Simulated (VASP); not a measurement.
# TiSe under strain, part 3 of 4

Aim: follow the pressure of TiSe through compression, expansion and shear. All runs use PBEsol. Left out of this account: 1 further run (self-consistent run: a reference on another mesh). The start is a cell from a database of measured crystal structures.

VASP 6.6.1; PBEsol, no spin polarisation; plane waves and PAW (Ti_sv, Se).

Still holding for the runs below: This run has no spin polarisation, although Ti can carry a moment. Spin-orbit coupling is off here; it would split degenerate levels.

So far, pressure (GPa): step 2 (bands, cell as listed) -0.621; step 3 (cell volume +4.0 %) -4.96; step 4 (cell volume +8.0 %) -8.44.

**5. Bands, sheared, principal strains -2.5, +0.9, +1.6 %**

The cell is sheared at fixed volume, which lowers its symmetry.

The input, INCAR:

```
SYSTEM = TiSe
PREC = Accurate
ENCUT = 400
EDIFF = 1E-06
NELM = 100
ISMEAR = -1
SIGMA = 0.05
LREAL = .FALSE.
ALGO = Normal
GGA = PS
NBANDS = 32
LASPH = .TRUE.
LORBIT = 11
LWAVE = .FALSE.
LCHARG = .FALSE.
KPAR = 4
```

The input, POSCAR:

```
TiSe
1.0
    3.5935140000      0.0503630000     -0.0085290000
   -1.7531420000      3.0090800000      0.0324080000
   -0.0149070000      0.0567940000      6.2593820000
Ti Se
2 2
Direct
    0.0000000000      0.0000000000      0.0000000000
    0.0000000000      0.0000000000      0.5000000000
    0.3333333333      0.6666666667      0.2500000000
    0.6666666667      0.3333333333      0.7500000000
```

The input, KPOINTS:

```
Automatic mesh
0
Gamma
10 10 5
0 0 0
```

The input, KPOINTS_OPT:

```
Line mode
16
Line-mode
Reciprocal
 -0.50000000   0.00000000   0.00000000 X
  0.00000000   0.00000000   0.00000000 GAMMA

  0.00000000   0.00000000   0.00000000 GAMMA
  0.00000000   0.00000000  -0.50000000 Y

 -0.50000000   0.00000000  -0.50000000 L
  0.00000000   0.00000000   0.00000000 GAMMA

  0.00000000   0.00000000   0.00000000 GAMMA
  0.50000000  -0.50000000   0.00000000 Z

  0.00000000  -0.50000000   0.00000000 N
  0.00000000   0.00000000   0.00000000 GAMMA

  0.00000000   0.00000000   0.00000000 GAMMA
  0.50000000  -0.50000000  -0.50000000 M

  0.00000000  -0.50000000  -0.50000000 R
  0.00000000   0.00000000   0.00000000 GAMMA
```

The projector-augmented-wave data sets are Ti_sv and Se (PBE family, release 64).

Started as:

```bash
mpirun -np 4 vasp_std
```

What it wrote:

```text
[... set-up lines as in an earlier step ...]
 entering main loop
       N       E                     dE             d eps       ncg     rms          rms(c)
DAV:   1     0.363832153714E+03    0.36383E+03   -0.14296E+04 16144   0.104E+03
DAV:   2     0.545600644921E+01   -0.35838E+03   -0.34185E+03 16816   0.343E+02
DAV:   3    -0.295520466529E+02   -0.35008E+02   -0.34250E+02 23360   0.102E+02
DAV:   4    -0.317280421495E+02   -0.21760E+01   -0.21501E+01 22744   0.212E+01
DAV:   5    -0.317863627840E+02   -0.58321E-01   -0.58313E-01 19992   0.300E+00    0.152E+01
DAV:   6    -0.290341466579E+02    0.27522E+01   -0.84492E+00 20480   0.276E+01    0.411E+00
DAV:   7    -0.289573316388E+02    0.76815E-01   -0.86870E-01 18920   0.836E+00    0.334E+00
DAV:   8    -0.289396508406E+02    0.17681E-01   -0.11899E-01 20192   0.252E+00    0.107E+00
DAV:   9    -0.289403375668E+02   -0.68673E-03   -0.88784E-02 19328   0.209E+00    0.747E-01
DAV:  10    -0.289341269960E+02    0.62106E-02   -0.41882E-02 19112   0.103E+00    0.299E-01
DAV:  11    -0.289343482571E+02   -0.22126E-03   -0.11938E-03 19336   0.237E-01    0.828E-02
DAV:  12    -0.289343165022E+02    0.31755E-04   -0.22676E-04 21288   0.849E-02    0.237E-02
DAV:  13    -0.289343164986E+02    0.35452E-08   -0.10413E-05 18984   0.197E-02    0.975E-03
DAV:  14    -0.289343158906E+02    0.60807E-06   -0.14617E-06 13520   0.123E-02
   1 F= -.28934316E+02 E0= -.28917546E+02  d E =-.335392E-01
 Start KPOINTS_OPT (optional k-point list driver)
k-point batch [1-112\112]
       N       E                     dE             ncg
DAV:   1     0.327877618267E+04   -0.59857E+05     7176
DAV:   2    -0.368453649938E+05   -0.40124E+05     7360
DAV:   3    -0.408903252594E+05   -0.40450E+04    10552
DAV:   4    -0.411646050180E+05   -0.27428E+03     9776
DAV:   5    -0.411733368282E+05   -0.87318E+01     9232
DAV:   6    -0.411734341853E+05   -0.97357E-01     9280
DAV:   7    -0.411734375169E+05   -0.33316E-02     9512
DAV:   8    -0.411734375337E+05   -0.16767E-04     7456
DAV:   9    -0.411734375342E+05   -0.52585E-06     5712
```

The job ended after 63 s (4 MPI ranks of Intel Xeon 6975P-C (Granite Rapids), shared host; peak memory 2.2 GiB; 3.8 min of CPU time).

OUTCAR, selected parts (step 5):

```text
   k-points           NKPTS =    252   k-points in BZ     NKDIM =    252   number of bands    NBANDS=     32

   ENCUT  =  400.0 eV  29.40 Ry    5.42 a.u.   5.86  5.68 10.21*2*pi/ulx,y,z

   NELECT =      36.0000    total number of electrons

 E-fermi :   8.6790

 k-point     1 :       0.0000    0.0000    0.0000
  band No.  band energies     occupation
    ...
     17       7.2239      2.00000
     18       8.1515      1.99995
     19       8.1646      1.99993
     20       8.3824      1.99471
     21       8.3875      1.99414
     22       9.8264      0.00000
     23       9.8812      0.00000
     24      10.9782      0.00000
     25      12.0046      0.00000
     26      12.0431      0.00000
    ...

  Total       -2.2852404     -0.9868028      2.3926717     -0.7039405     -1.0901731      0.3070815
  in kB      -53.6618263    -23.1720232     56.1845185    -16.5298732    -25.5993539      7.2108631
  external PRESSURE =      -6.8831103 kB  Pullay stress =       0.0000000 kB

 POSITION                                       TOTAL-FORCE (eV/Angst)
 -----------------------------------------------------------------------------------
      0.00000      0.00000      0.00000        -0.000000     -0.000000      0.000000
     -0.00745      0.02840      3.12969         0.000000      0.000000      0.000000
      0.02535      2.03704      1.58361         0.178702      0.170182     -0.013285
      1.80012      1.07920      4.69965        -0.178702     -0.170182      0.013285
 -----------------------------------------------------------------------------------
    total drift:                               -0.000000      0.000000      0.000000

  FREE ENERGIE OF THE ION-ELECTRON SYSTEM (eV)
  ---------------------------------------------------
  free  energy   TOTEN  =       -28.9343158906 eV

  energy  without entropy=      -28.9007766999  energy(sigma->0) =      -28.91754630

[... 1 part as in an earlier step ...]

[... 14 further parts left out ...]
```

The path and its labels are those of the sheared lattice, so a letter need not mean the same point as in the unstrained cell.

Numbers from this step:

* SCF cycles: 14
* irreducible k-points: 252
* symmetry operations: 2
* free energy (TOTEN): -28.93 eV
* energy at zero smearing: -28.92 eV
* Fermi energy: 8.679 eV
* pressure: -0.6883 GPa

The electronic bands at the labelled points (eV, zero at the Fermi level; # counts the bands kept):

| point | #5 | #6 | #7 | #8 | #9 | #10 | #11 | #12 |
| --- | --- | --- | --- | --- | --- | --- | --- | --- |
| X | -4.23 | -3.04 | -2.00 | -0.34 | 0.70 | 1.11 | 1.32 | 1.44 |
| Γ | -1.88 | -1.72 | -1.46 | -0.53 | -0.51 | -0.30 | -0.29 | 1.15 |
| Y | -3.21 | -3.20 | 0.02 | 0.04 | 0.13 | 0.13 | 0.23 | 0.24 |
| jump to L | -3.74 | -3.71 | -1.10 | -1.08 | 1.23 | 1.24 | 1.47 | 1.47 |
| Γ | -1.88 | -1.72 | -1.46 | -0.53 | -0.51 | -0.30 | -0.29 | 1.15 |
| Z | -4.47 | -3.38 | -2.02 | -0.33 | 0.68 | 1.07 | 1.43 | 1.44 |
| jump to N | -4.54 | -3.47 | -2.03 | -0.32 | 0.67 | 1.11 | 1.42 | 1.44 |
| Γ | -1.88 | -1.72 | -1.46 | -0.53 | -0.51 | -0.30 | -0.29 | 1.15 |
| M | -4.02 | -3.97 | -1.06 | -1.01 | 1.21 | 1.24 | 1.51 | 1.52 |
| jump to R | -4.10 | -4.04 | -1.06 | -0.99 | 1.24 | 1.26 | 1.48 | 1.51 |
| Γ | -1.88 | -1.72 | -1.46 | -0.53 | -0.51 | -0.30 | -0.29 | 1.15 |

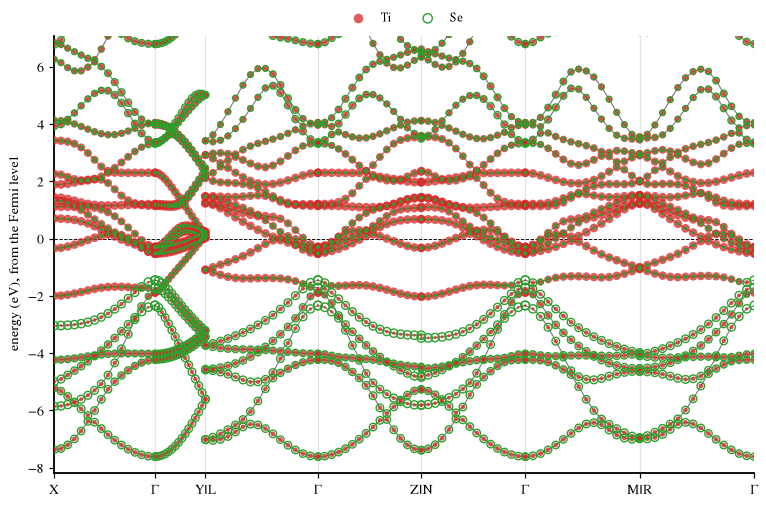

Electronic bands along the path; dots are coloured as in the legend, and their area grows with the weight.

Force by atom:

| atom | x (eV/Å) | y (eV/Å) | z (eV/Å) | size |
| --- | --- | --- | --- | --- |
| Ti1 | 0.000 | 0.000 | 0.000 | 0.000 |
| Ti2 | 0.000 | 0.000 | 0.000 | 0.000 |
| Se3 | 0.179 | 0.170 | -0.013 | 0.247 |
| Se4 | -0.179 | -0.170 | 0.013 | 0.247 |

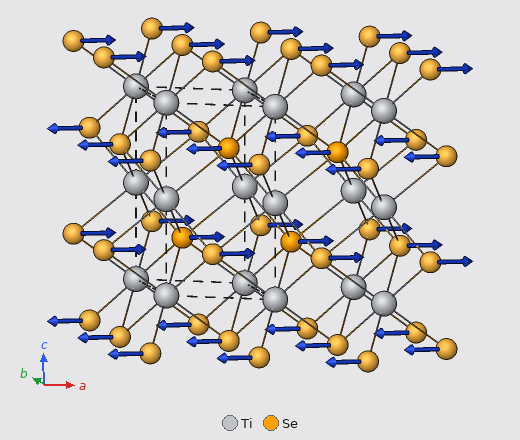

Force as arrows, the longest 0.247 eV/Å. 2×1×1 cells are drawn. Some periodic images of atoms are drawn too.

 The pressure is -0.69 GPa, and the symmetry operations fall from 24 to 2.

**6. Bands, volume times 0.96**

The cell is compressed evenly, with fractional positions held.

INCAR is that of step 5.

The input, POSCAR:

```
TiSe
1.0
    3.5108995090      0.0000000000      0.0000000000
   -1.7554497545      3.0405281650      0.0000000000
    0.0000000000      0.0000000000      6.1359356409
Ti Se
2 2
Direct
    0.0000000000      0.0000000000      0.0000000000
    0.0000000000      0.0000000000      0.5000000000
    0.3333333333      0.6666666667      0.2500000000
    0.6666666667      0.3333333333      0.7500000000
```

KPOINTS is that of step 5.

The input, KPOINTS_OPT:

```
Line mode
16
Line-mode
Reciprocal
  0.00000000   0.00000000   0.00000000 GAMMA
  0.50000000   0.00000000   0.00000000 M

  0.50000000   0.00000000   0.00000000 M
  0.33333333   0.33333333   0.00000000 K

  0.33333333   0.33333333   0.00000000 K
  0.00000000   0.00000000   0.00000000 GAMMA

  0.00000000   0.00000000   0.00000000 GAMMA
  0.00000000   0.00000000   0.50000000 A

  0.00000000   0.00000000   0.50000000 A
  0.50000000   0.00000000   0.50000000 L

  0.50000000   0.00000000   0.50000000 L
  0.33333333   0.33333333   0.50000000 H

  0.33333333   0.33333333   0.50000000 H
  0.00000000   0.00000000   0.50000000 A

  0.50000000   0.00000000   0.50000000 L
  0.50000000   0.00000000   0.00000000 M

  0.33333333   0.33333333   0.00000000 K
  0.33333333   0.33333333   0.50000000 H
```

Started as:

```bash
mpirun -np 4 vasp_std
```

What it wrote:

```text
[... set-up lines as in an earlier step ...]
 entering main loop
       N       E                     dE             d eps       ncg     rms          rms(c)
DAV:   1     0.366047212607E+03    0.36605E+03   -0.14261E+04  2696   0.105E+03
DAV:   2     0.592285015551E+01   -0.36012E+03   -0.34370E+03  2776   0.347E+02
DAV:   3    -0.293316623381E+02   -0.35255E+02   -0.34500E+02  3904   0.104E+02
DAV:   4    -0.315541477192E+02   -0.22225E+01   -0.21962E+01  3760   0.213E+01
DAV:   5    -0.316108275228E+02   -0.56680E-01   -0.56674E-01  3384   0.309E+00    0.161E+01
DAV:   6    -0.289814786154E+02    0.26293E+01   -0.79111E+00  3376   0.273E+01    0.442E+00
DAV:   7    -0.289179572742E+02    0.63521E-01   -0.79805E-01  3224   0.800E+00    0.365E+00
DAV:   8    -0.289011674137E+02    0.16790E-01   -0.10834E-01  3560   0.221E+00    0.110E+00
DAV:   9    -0.288970180177E+02    0.41494E-02   -0.15653E-02  3184   0.108E+00    0.355E-01
DAV:  10    -0.288973865413E+02   -0.36852E-03   -0.91971E-04  3712   0.197E-01    0.103E-01
DAV:  11    -0.288973388426E+02    0.47699E-04   -0.28120E-04  3560   0.969E-02    0.361E-02
DAV:  12    -0.288973394859E+02   -0.64325E-06   -0.11952E-05  3200   0.238E-02    0.117E-02
DAV:  13    -0.288973398511E+02   -0.36518E-06   -0.10470E-06  2568   0.857E-03
   1 F= -.28897340E+02 E0= -.28880860E+02  d E =-.329603E-01
 Start KPOINTS_OPT (optional k-point list driver)
k-point batch [1-42\144]
       N       E                     dE             ncg
DAV:   1    -0.119261537521E+04   -0.37548E+05     2688
DAV:   2    -0.162133704275E+05   -0.15021E+05     2776
DAV:   3    -0.176592730726E+05   -0.14459E+04     3984
DAV:   4    -0.177466997638E+05   -0.87427E+02     3664
DAV:   5    -0.177492073898E+05   -0.25076E+01     3488
DAV:   6    -0.177492268610E+05   -0.19471E-01     3408
DAV:   7    -0.177492273623E+05   -0.50131E-03     3512
DAV:   8    -0.177492273678E+05   -0.55024E-05     2648
DAV:   9    -0.177492273680E+05   -0.16484E-06     2120
[...]
k-point batch [127-144\144]
       N       E                     dE             ncg
DAV:   1     0.200702060001E+05   -0.22474E+05     1160
DAV:   2     0.137482091534E+05   -0.63220E+04     1256
DAV:   3     0.131526565575E+05   -0.59555E+03     1728
DAV:   4     0.131216990348E+05   -0.30958E+02     1568
DAV:   5     0.131208229554E+05   -0.87608E+00     1456
DAV:   6     0.131208142810E+05   -0.86744E-02     1448
DAV:   7     0.131208139915E+05   -0.28954E-03     1464
DAV:   8     0.131208139872E+05   -0.42568E-05     1288
DAV:   9     0.131208139871E+05   -0.16479E-06      888
```

Wall time 22 s (4 MPI ranks); peak memory 0.86 GiB.

OUTCAR, selected parts (step 6):

```text
   ENCUT  =  400.0 eV  29.40 Ry    5.42 a.u.   5.73  5.73 10.01*2*pi/ulx,y,z

   NELECT =      36.0000    total number of electrons

 E-fermi :   9.1595

 k-point     1 :       0.0000    0.0000    0.0000
  band No.  band energies     occupation
    ...
     17       7.5845      2.00000
     18       8.6737      1.99988
     19       8.6737      1.99988
     20       8.7089      1.99976
     21       8.7089      1.99976
     22      10.4259      0.00000
     23      10.4259      0.00000
     24      11.6878      0.00000
     25      12.5168      0.00000
     26      12.9563      0.00000
    ...

  Total        0.3842103      0.3842103      5.1053165      0.0000000      0.0000000      0.0000000
  in kB        9.3979129      9.3979129    124.8777395      0.0000000      0.0000000      0.0000000
  external PRESSURE =      47.8911884 kB  Pullay stress =       0.0000000 kB

 POSITION                                       TOTAL-FORCE (eV/Angst)
 -----------------------------------------------------------------------------------
      0.00000      0.00000      0.00000         0.000000     -0.000000      0.000000
      0.00000      0.00000      3.06797         0.000000     -0.000000      0.000000
     -0.00000      2.02702      1.53398        -0.000000      0.000000     -0.000000
      1.75545      1.01351      4.60195         0.000000     -0.000000     -0.000000
 -----------------------------------------------------------------------------------
    total drift:                               -0.000000      0.000000      0.000000

  FREE ENERGIE OF THE ION-ELECTRON SYSTEM (eV)
  ---------------------------------------------------
  free  energy   TOTEN  =       -28.8973398511 eV

  energy  without entropy=      -28.8643795825  energy(sigma->0) =      -28.88085972

[... 3 parts as in an earlier step ...]

[... 13 further parts left out ...]
```

This step gave:

- SCF cycles: 13
- irreducible k-points: 42
- symmetry operations: 24
- free energy (TOTEN): -28.90 eV
- energy at zero smearing: -28.88 eV
- Fermi energy: 9.159 eV
- pressure: 4.789 GPa

Electronic bands along the path, in eV, zero at the Fermi level; # counts the bands kept:

| point | #5 | #6 | #7 | #8 | #9 | #10 | #11 | #12 |
| --- | --- | --- | --- | --- | --- | --- | --- | --- |
| Γ | -2.01 | -1.57 | -1.57 | -0.49 | -0.49 | -0.45 | -0.45 | 1.27 |
| M | -4.58 | -3.38 | -2.16 | -0.30 | 0.74 | 1.18 | 1.40 | 1.53 |
| K | -5.05 | -4.55 | 0.17 | 0.38 | 0.38 | 0.56 | 0.56 | 1.58 |
| Γ | -2.01 | -1.57 | -1.57 | -0.49 | -0.49 | -0.45 | -0.45 | 1.27 |
| A | -3.45 | -3.45 | 0.11 | 0.11 | 0.11 | 0.11 | 0.17 | 0.17 |
| L | -4.06 | -4.06 | -1.11 | -1.11 | 1.32 | 1.32 | 1.55 | 1.55 |
| H | -4.76 | -4.76 | -0.32 | -0.32 | 0.86 | 0.86 | 1.60 | 1.60 |
| A | -3.45 | -3.45 | 0.11 | 0.11 | 0.11 | 0.11 | 0.17 | 0.17 |
| jump to L | -4.06 | -4.06 | -1.11 | -1.11 | 1.32 | 1.32 | 1.55 | 1.55 |
| M | -4.58 | -3.38 | -2.16 | -0.30 | 0.74 | 1.18 | 1.40 | 1.53 |
| jump to K | -5.05 | -4.55 | 0.17 | 0.38 | 0.38 | 0.56 | 0.56 | 1.58 |
| H | -4.76 | -4.76 | -0.32 | -0.32 | 0.86 | 0.86 | 1.60 | 1.60 |

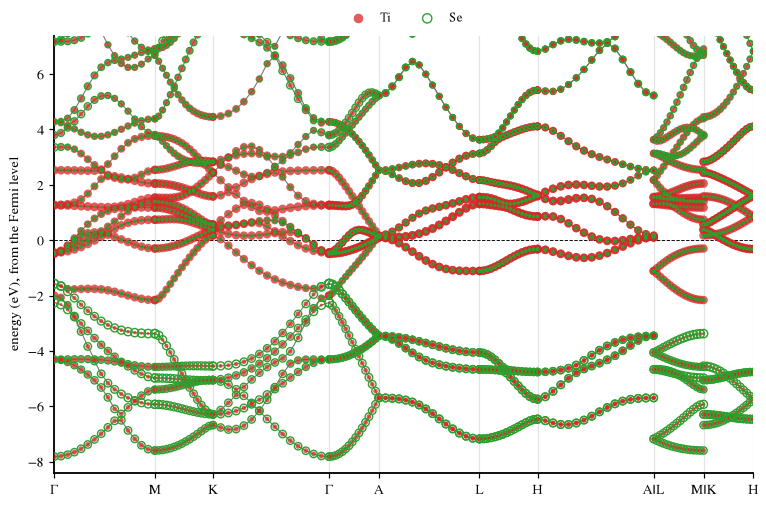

Electronic bands along the path; dots are coloured as in the legend, and their area grows with the weight.

 The pressure is 4.79 GPa.

Between step 2 and this run (cell volume -4.0 %) the value for the pressure moves from -0.621 GPa to 4.79 GPa.

(Continued in part 4 of 4.)

[Lines on the potential files, build, host, timing and source positions are cut from VASP's logs without a mark.]

[Logs are printed without paths, hosts, clocks, repeated set-up lines and the standing remarks that a program may print on its own settings, such as how far it seeks lower states.]

[Hosts, paths, dates, database ids (printed as entryN), source tags and the programs' standing remarks are cut or masked in the printed files.]

[A measured line is paired with the nearest computed mode of its activity, which favours agreement.]

[In band tables of VASP the shares of atoms and orbitals are scaled to a sum of 1 inside the atoms' spheres.]
